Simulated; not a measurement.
# Neighbours in CsSnBr₃, shell by shell

CsSnBr₃ in the tetragonal space group I4/mcm, with a = 8.057 Å and c = 11.630 Å. Cell and atoms were relaxed with PBEsol.

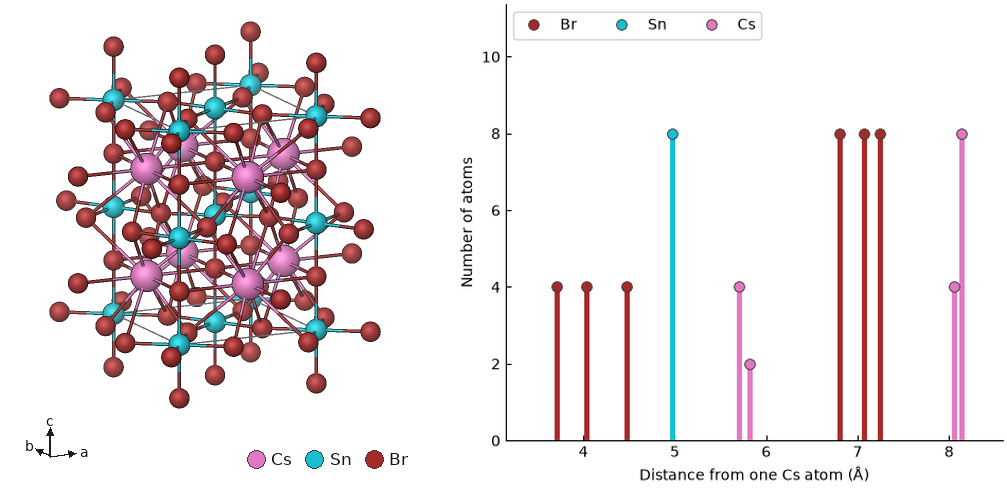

Counting outward from one Cs, the atoms come in shells: 4 Br at 3.71 Å, 4 Br at 4.03 Å, 4 Br at 4.47 Å and 8 Sn at 4.97 Å. A pair distribution function has its peaks at these distances, each broadened by the atoms' motion. The nearest other Cs atoms lie 5.70 Å away, 1.54 times as far as the first shell.

| distance (Å) | element | atoms |
| --- | --- | --- |
| 3.707 | Br | 4 |
| 4.028 | Br | 4 |
| 4.472 | Br | 4 |
| 4.968 | Sn | 8 |
| 5.697 | Cs | 4 |
| 5.815 | Cs | 2 |
| 6.797 | Br | 8 |
| 7.074 | Br | 8 |
| 7.242 | Br | 8 |
| 8.057 | Cs | 4 |
| 8.141 | Cs | 8 |

The structure was constructed for the calculation and doesn't come from an experiment.

Cost of the run (cell relaxation, PBEsol, CsSnBr3, 10 atoms, k-mesh 6×6×6, cutoff 420 eV): 28 s of wall time on 4 threads of Arm Neoverse V1, shared host.
